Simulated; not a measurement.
# Layer-resolved density of states of CO/Ir(100)

The density of states of CO/Ir(100), projected onto the atoms of each layer (PBE, 6 × 6 k-points in the plane). Symbols along the top name the layers, the dashed line is the Fermi level. The brightest or darkest 1 % of values share one colour.

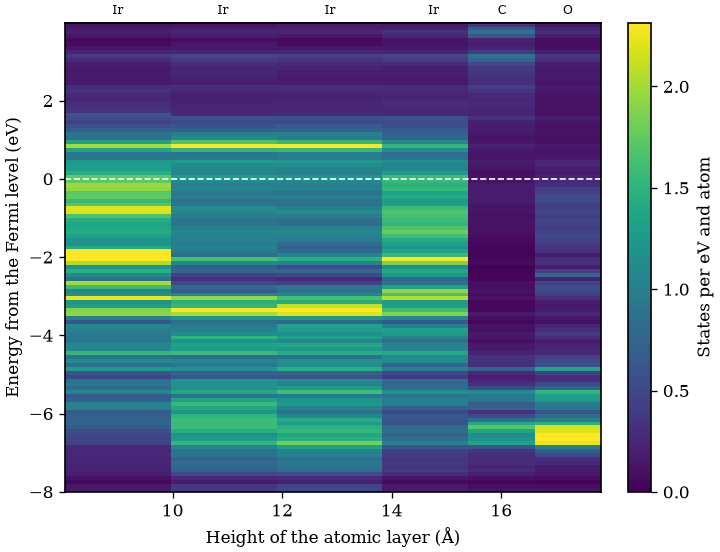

The filled O states in this window gather around −6.5 eV: 43 % of them lie within 0.75 eV of it. Within 1 eV of the Fermi level the Ir layer at 9.0 Å has the most states, 1.59 per eV and atom, and the C layer at 16.0 Å (one atom a cell, where full layers have four) the fewest, 0.14. There is one CO to 29.5 Å² of surface. CO sits on the upper face alone, in hollows; whether it would rather sit elsewhere isn't told here. The lower face is bare. Spin–orbit coupling is left out.

Values given without a source come from calculations.

Run time: 5.1 min on 4 threads of Arm Neoverse V1, shared host (relaxation of atoms and DOS, PBE, Ir16CO, 18 atoms, k-mesh 6×6×1, cutoff 420 eV).
